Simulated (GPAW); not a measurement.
# Charge redistribution in GaP

GaP in the cubic space group F4̄3m, a = 5.541 Å. The map shows the electron density less that of free, spherical, neutral atoms set at the same places, in a plane through a Ga atom and its nearest P neighbour. It comes from a PBE density from GPAW (a 450 eV cutoff and 6 × 6 × 6 k-points). The cell and the atoms were relaxed with PBE first. Red marks more electrons than in the free atoms, blue fewer; grey discs hide the 0.65 Å about each nucleus in or near the plane.

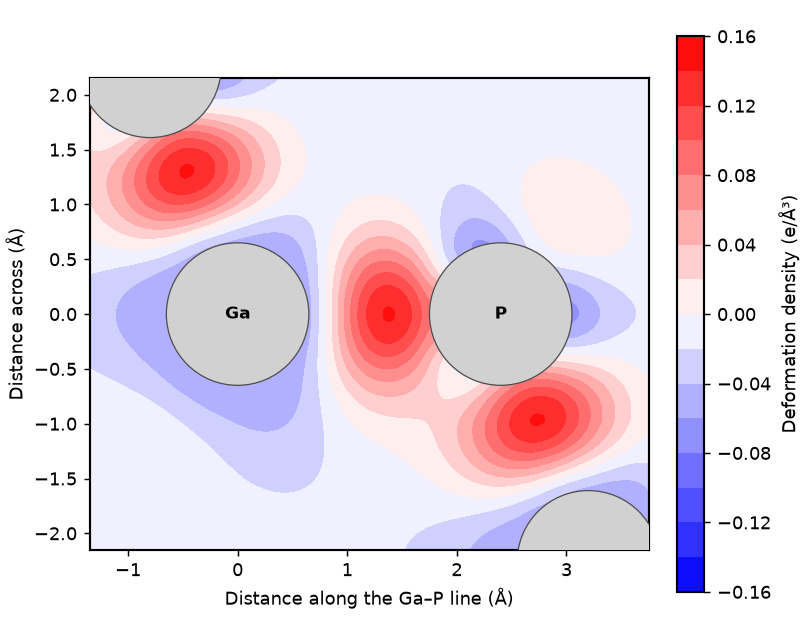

Ga and P are 2.40 Å apart. Along the line between them the deformation density peaks 0.97 Å from P, at 0.152 e/Å³; halfway it is 0.134 e/Å³. Such a ridge between two nuclei is what a covalent bond looks like: electrons are shared there. Counted over the region closer to an atom than to any other, the charges are P −0.19 e and Ga +0.19 e (positive where electrons were lost). Charges counted in this way are much smaller than oxidation numbers. In the whole cell, more than half an ångström from the nuclei, the deformation density runs from −0.079 to 0.152 e/Å³.

Unless a measurement is named, the values are calculated.

Run time: 4.3 s on 4 MPI ranks of Intel Xeon Platinum 8488C (Sapphire Rapids), shared host (GPAW, SCF and density, PBE, GaP, 2 atoms, k-mesh 6×6×6, cutoff 450 eV).
